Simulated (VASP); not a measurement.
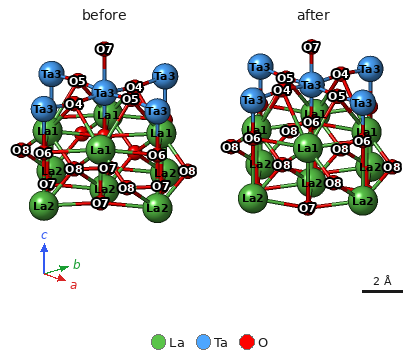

The structure of solid La$_{2}$TaO$_{5}$ (a generated structure, set up in I-4m2) before (left) and after (right) a relaxation, at one scale.

A ball-and-stick model of the atoms within 5.0 Å of the atom that moves most (axes of the conventional cell (2 times the calculation's cell)), seen from a free direction. Lengths and directions refer to the drawn axes.

The run lets cell and atoms move.

Level of theory: VASP 6.6.1, Kohn-Sham DFT of a periodic cell, PBE, VASP PAW PBE potentials, recommended.

Input file:
```
ALGO = Fast ; EDIFF = 1E-4
EDIFFG = -0.08 ; ENCUT = 520
GGA = PE ; IBRION = 2
ISIF = 3 ; ISMEAR = 0
LASPH = T ; LCHARG = F
LREAL = F ; LWAVE = F
NELM = 60 ; NSW = 24
PREC = Normal ; SIGMA = 0.15
```

Launched with:
```bash
cat potpaw_PBE.64/La/POTCAR potpaw_PBE.64/Ta_pv/POTCAR potpaw_PBE.64/O/POTCAR > POTCAR
mpirun -np 1 vasp_std > vasp.out
```

**Summarise the run.**

The relaxation stopped without meeting its thresholds, so the last structure isn't shown to be converged. The largest moves relative to the cell, 0.44 Å, are those of O6 and O7. O6 goes along +c. By element the largest moves are O 0.44 Å, La 0.24 Å. Ta stays in place. The volume changes by −1.0 %, with a = b 4.050 → 3.917 Å (−3.3 %), c 14.400 → 15.243 Å (+5.9 %). Near-neighbour distances that change, for instance: La1–O4 2.807 → 3.244 Å, La1–O7 2.808 → 3.179 Å, Ta3–O6 2.304 → 1.997 Å, La1–Ta3 3.544 → 3.695 Å. Bond angles that change, for instance: La1–O6–La2 94.3° → 80.8°, La1–O6–Ta3 85.7° → 99.2°, La1–O6–La1 171.4° → 161.6°. The space group stays I-4m2 (No. 119). The energy falls by 2.632 eV per cell of the calculation in 23 geometry steps. The largest force component goes from 3.9 to 0.21 eV/Å. Pressure: −10.44 GPa at the start and 1.25 GPa at the end.

The PBE cell relaxation behind this (8 atoms in its input) lasted 45 min of wall time on one MPI rank of Intel Xeon Platinum 8259CL (Skylake/Cascade Lake). The host was shared with other jobs, which can slow a run.
